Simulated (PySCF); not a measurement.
Run report: CH$_{5}$FOSi, geometry relaxation

- system: CH$_{5}$FOSi
- method: PBE0-D3(BJ)/def2-SVPD geometry optimisation, gas phase (PySCF 2.14.0)

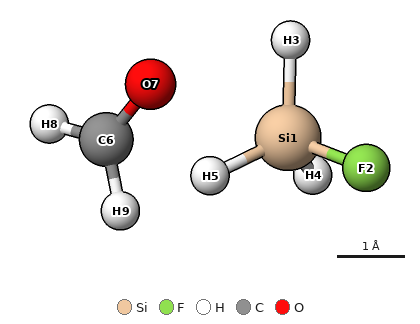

*The input geometry (ball-and-stick view, seen at a tilt; atoms are numbered from 1 in the order of the input).*

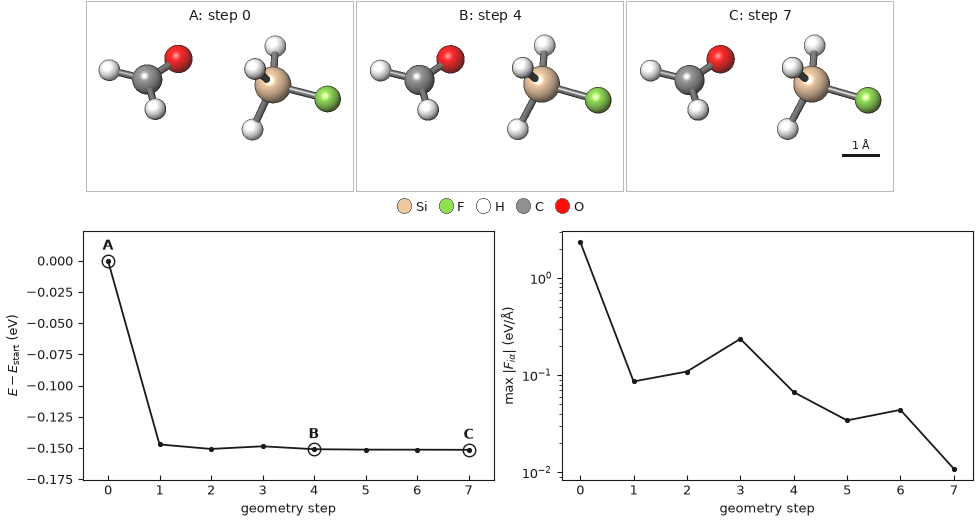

*Frames of the relaxation (ball-and-stick view, seen at a tilt) above the curves, on which the letters mark them (steps are counted from 0).*

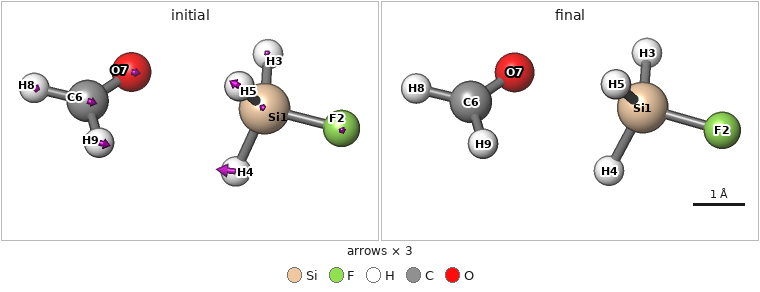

*Before (left) and after (right) the relaxation, at one scale (ball-and-stick view, seen at a tilt). The pink arrows give the displacements, magnified 3 times.*

After 7 geometry steps the energy has fallen by 0.151 eV. The largest force component goes from 2.4 to 0.011 eV/Å. The atom that moves furthest after the best rigid fit is H4 (0.13 Å). Largest moves by element: H 0.13 Å, C 0.07 Å, O 0.06 Å, Si 0.04 Å, F 0.04 Å. Distances before and after: Si1–F2 1.587 → 1.653 Å, Si1–H4 1.442 → 1.488 Å, Si1–H5 1.450 → 1.488 Å, C6–H8 1.082 → 1.112 Å. Among the angles that change: H4–Si1–H5 115.1° → 112.6°. (Atoms are counted from 1 in the order of the input.)

The input that produced these results follows, with the program's output.

The input:
```
{"job": {"xc": "PBE0", "basis": "def2-SVPD", "d3": "d3bj", "grid": 2, "kind": "geom", "shake": 0.01}, "charge": 0, "multiplicity": 1, "parts": [{"atoms": "0-4", "charge": 0, "multiplicity": 1}, {"atoms": "5-8", "charge": 0, "multiplicity": 1}]}
Si    -0.322492    -0.129677    -0.057451
F      1.220247    -0.318004     0.264845
H     -0.450950     1.279330    -0.485046
H     -0.551499    -1.086672    -1.111008
H     -0.980966    -0.428301     1.199239
C     -3.741053    -0.704754    -0.416939
O     -3.003303     0.224563    -0.568298
H     -4.812578    -0.633865    -0.553079
H     -3.369528    -1.701120    -0.108746
```

The first line tells a small driver script what to run in PySCF; the rest is the geometry in Å.

Launched with:
```bash
OMP_NUM_THREADS=1 python <driver script> task.json out
```

Output:
```
step   0  E = -505.09423778  max force = 0.045910
step   1  E = -505.09964518  max force = 0.001679
step   2  E = -505.09977728  max force = 0.002121
step   3  E = -505.09969936  max force = 0.004605
step   4  E = -505.09978497  max force = 0.001302
step   5  E = -505.09979781  max force = 0.000668
step   6  E = -505.09979886  max force = 0.000855
step   7  E = -505.09980345  max force = 0.000213
optimisation converged
```

Trajectory as extended XYZ (Å, eV, eV/Å), 8 frames, from step=0 to step=7:
```
9
Properties=species:S:1:pos:R:3:forces:R:3 step=0 energy=-13744.31428
Si   -0.3225   -0.1297   -0.0575   -1.3040   0.9784  -0.3737
F     1.2203   -0.3180    0.2648    2.3608  -0.2682   0.5218
H    -0.4510    1.2793   -0.4850   -0.1594   0.1191  -0.0536
H    -0.5515   -1.0867   -1.1110   -0.4515  -0.6145  -0.6926
H    -0.9810   -0.4283    1.1992   -0.5483  -0.1751   0.5854
C    -3.7410   -0.7047   -0.4169    0.5810  -0.4472   0.2725
O    -3.0033    0.2246   -0.5683    0.3517   0.4019  -0.1026
H    -4.8126   -0.6339   -0.5531   -1.0024   0.2297  -0.2076
H    -3.3695   -1.7011   -0.1087    0.1721  -0.2241   0.0505
9
Properties=species:S:1:pos:R:3:forces:R:3 step=1 energy=-13744.46142
Si   -0.3753   -0.0395   -0.0416   -0.0720  -0.0727   0.0239
F     1.2302   -0.2491    0.2958   -0.0492   0.0206  -0.0184
H    -0.5254    1.3724   -0.4664    0.0326   0.0130   0.0014
H    -0.6864   -1.0235   -1.1102    0.0851  -0.0316  -0.0413
H    -1.0851   -0.3615    1.2257    0.0506   0.0172   0.0314
C    -3.6625   -0.7481   -0.4198   -0.0863   0.0834  -0.0616
O    -2.9306    0.1921   -0.5756   -0.0523   0.0231   0.0265
H    -4.7600   -0.6583   -0.5886    0.0636  -0.0332   0.0134
H    -3.2795   -1.7446   -0.1055    0.0278  -0.0199   0.0246
9
Properties=species:S:1:pos:R:3:forces:R:3 step=2 energy=-13744.46502
Si   -0.3745   -0.0537   -0.0430    0.0047   0.0373   0.0163
F     1.2318   -0.2451    0.2956    0.0124  -0.0106   0.0004
H    -0.5223    1.3594   -0.4690   -0.0052  -0.0152  -0.0040
H    -0.6569   -1.0440   -1.1157   -0.0154  -0.0065  -0.0098
H    -1.0717   -0.3728    1.2321   -0.0071  -0.0042  -0.0082
C    -3.6720   -0.7378   -0.4258   -0.0412   0.0374   0.1091
O    -2.9637    0.2219   -0.5706    0.0388  -0.0180  -0.0234
H    -4.7701   -0.6750   -0.5874   -0.0017  -0.0244  -0.0423
H    -3.2657   -1.7241   -0.1034    0.0146   0.0042  -0.0380
9
Properties=species:S:1:pos:R:3:forces:R:3 step=3 energy=-13744.46290
Si   -0.3749   -0.0568   -0.0437    0.0197   0.0310  -0.0009
F     1.2314   -0.2470    0.2944    0.0197  -0.0120   0.0055
H    -0.5218    1.3557   -0.4708   -0.0102  -0.0098  -0.0041
H    -0.6530   -1.0482   -1.1178   -0.0293   0.0050   0.0061
H    -1.0702   -0.3752    1.2326   -0.0147  -0.0070  -0.0118
C    -3.6770   -0.7282   -0.4088    0.0992  -0.1387  -0.2368
O    -2.9656    0.2264   -0.5709   -0.0353   0.0420   0.0825
H    -4.7716   -0.6833   -0.5948   -0.0264   0.0646   0.0686
H    -3.2613   -1.7178   -0.1084   -0.0227   0.0250   0.0909
9
Properties=species:S:1:pos:R:3:forces:R:3 step=4 energy=-13744.46523
Si   -0.3748   -0.0542   -0.0431    0.0068   0.0193   0.0038
F     1.2315   -0.2465    0.2949    0.0111  -0.0083   0.0021
H    -0.5223    1.3583   -0.4698   -0.0049  -0.0077  -0.0036
H    -0.6569   -1.0447   -1.1165   -0.0150   0.0003  -0.0004
H    -1.0719   -0.3731    1.2320   -0.0066  -0.0040  -0.0067
C    -3.6742   -0.7330   -0.4172    0.0515  -0.0670  -0.0628
O    -2.9611    0.2218   -0.5707   -0.0284   0.0218   0.0263
H    -4.7709   -0.6791   -0.5909   -0.0064   0.0370   0.0115
H    -3.2645   -1.7215   -0.1062   -0.0082   0.0086   0.0298
9
Properties=species:S:1:pos:R:3:forces:R:3 step=5 energy=-13744.46558
Si   -0.3746   -0.0536   -0.0432    0.0032   0.0074   0.0036
F     1.2318   -0.2477    0.2947    0.0008  -0.0050  -0.0009
H    -0.5227    1.3584   -0.4703   -0.0002  -0.0023  -0.0030
H    -0.6594   -1.0437   -1.1163   -0.0088   0.0006  -0.0009
H    -1.0729   -0.3730    1.2311   -0.0022  -0.0021  -0.0028
C    -3.6725   -0.7350   -0.4185   -0.0002  -0.0093  -0.0343
O    -2.9620    0.2221   -0.5692    0.0086   0.0034   0.0190
H    -4.7693   -0.6763   -0.5915   -0.0017  -0.0006   0.0057
H    -3.2642   -1.7230   -0.1046    0.0006   0.0078   0.0136
9
Properties=species:S:1:pos:R:3:forces:R:3 step=6 energy=-13744.46560
Si   -0.3751   -0.0532   -0.0435   -0.0041  -0.0072   0.0030
F     1.2312   -0.2503    0.2937   -0.0059  -0.0016  -0.0035
H    -0.5226    1.3586   -0.4712    0.0041   0.0024  -0.0016
H    -0.6636   -1.0426   -1.1165   -0.0002   0.0008  -0.0009
H    -1.0743   -0.3726    1.2302    0.0042   0.0003   0.0021
C    -3.6713   -0.7350   -0.4213    0.0131  -0.0067   0.0440
O    -2.9586    0.2216   -0.5650   -0.0222   0.0086  -0.0135
H    -4.7686   -0.6765   -0.5921    0.0112   0.0127  -0.0207
H    -3.2643   -1.7219   -0.1028   -0.0002  -0.0092  -0.0088
9
Properties=species:S:1:pos:R:3:forces:R:3 step=7 energy=-13744.46573
Si   -0.3758   -0.0536   -0.0436   -0.0029  -0.0028   0.0010
F     1.2305   -0.2517    0.2927   -0.0028  -0.0028  -0.0027
H    -0.5220    1.3583   -0.4714    0.0027   0.0007  -0.0007
H    -0.6649   -1.0427   -1.1167   -0.0021   0.0005  -0.0005
H    -1.0740   -0.3728    1.2306    0.0022   0.0002   0.0014
C    -3.6707   -0.7349   -0.4197   -0.0025   0.0043   0.0109
O    -2.9599    0.2230   -0.5645   -0.0001   0.0024   0.0003
H    -4.7673   -0.6758   -0.5938    0.0038  -0.0021  -0.0083
H    -3.2634   -1.7222   -0.1024    0.0017  -0.0003  -0.0015
```

Summary:

```tsv
quantity	value
outcome	converged
total energy	−505.099803 hartree
dipole moment	4.54 D
point group	C1
hardware	1 CPU thread, shared host
wall time	42 s
peak memory	0.57 GiB
```

Hardware used: one thread of Arm Neoverse V2. The machine was shared with other jobs.
